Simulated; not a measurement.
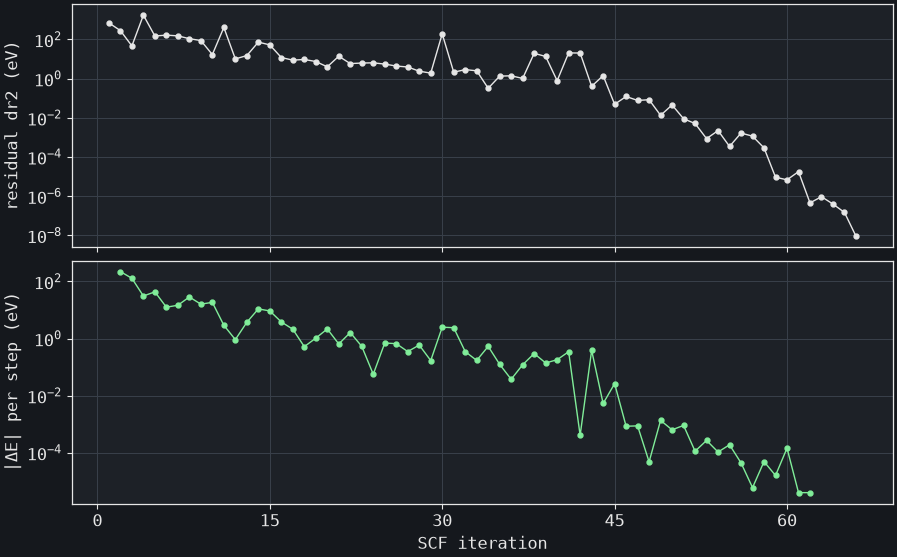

The plot shows the SCF iterations of a calculation: density residual dr2, step-to-step change of the Harris–Foulkes energy. Energy differences below 3 × 10⁻⁶ eV aren't drawn. The starting density is a sum of atomic densities corrected by a trained network.

LuC₂ (3 atoms in the cell, total charge +10), run with an electronic-structure code.

```
crystal:
  lattice:
    - [-1.7850063536, 1.7850063536, 3.0225444558]
    - [1.7850063536, -1.7850063536, 3.0225444558]
    - [1.7850063536, 1.7850063536, -3.0225444558]
  atoms:
    - { symbol: Lu, position: [0.0, 0.0, 0.0] }
    - { symbol: C, position: [0.3919561951, 0.3919561951, 0.0] }
    - { symbol: C, position: [0.6080438049, 0.6080438049, 0.0] }
basis:
  ecutwfc: 420
  ecutrho_ratio: 4
kpoints:
  mp_grid: { grid: [14, 14, 14] }
hamiltonian:
  xc: pbe
scf:
  occupations: { method: gaussian, width: 0.05 }
  max_iter: 100
output:
  forces: true
  stress: true
total_charge: 10
```

Command:
```bash
dft run input.yaml --threads 2 --pin off --max-ram 2662MiB --backend cpu --events-out ev --progress --plain --runs-dir out
```

**How did this run end?**

It converged, after 66 iterations. The residual falls unevenly and jumps up by a factor of two or more 15 times on the way down, most sharply at step 30 (by a factor of about 100).

**Is anything amiss with this input?**

The input holds a fault (a charge that the system can't hold). The SCF closed all the same, which doesn't make the results meaningful for the real system.

Cost: the run behind this (3 atoms in its input) took 30 s on 2 threads of Arm Neoverse V2, with a peak memory of 0.41 GiB. The host was shared, so the time is rough. The program was a development build.
